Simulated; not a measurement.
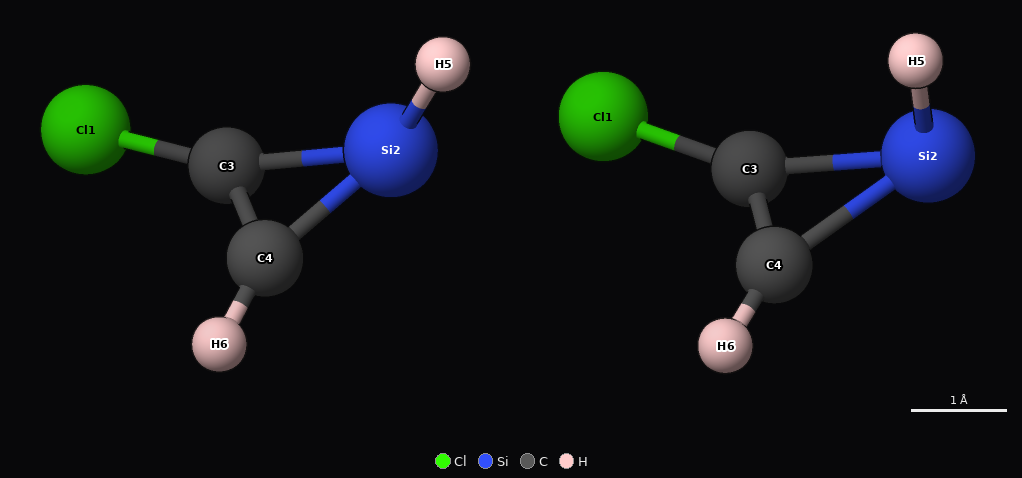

Two geometries of C₂H₂ClSi (charge −1), drawn at one scale. One is the start of a relaxation, the other its converged end. A ball-and-stick model, seen at a tilt.

Method: RKS PBE-D4/def2-SVPD. Settings: force threshold 0.03 eV/Å; at most 250 steps.

> Which of the two is the end point?

The right one is the relaxed one. After 7 geometry steps the energy has fallen by 132.2 kJ/mol. The largest force component goes from 5.1 to 0.025 eV/Å. H5 moves most after the best rigid fit: 0.41 Å. By element the largest moves are H 0.41 Å, Si 0.35 Å, Cl 0.20 Å, C 0.14 Å. Some distances before and after: Si2–C4 1.755 → 2.022 Å, Si2–H5 1.487 → 1.586 Å, Si2–C3 1.868 → 1.930 Å, Cl1–C3 1.770 → 1.829 Å. Bond angles that change, for instance: C3–Si2–H5 130.7° → 97.8°, C4–Si2–H5 127.0° → 98.6°, Si2–C3–C4 63.6° → 74.4°. Cost: 26 s on 2 threads of Intel Xeon Platinum 8175M @ 2.50GHz, with other jobs on the host.
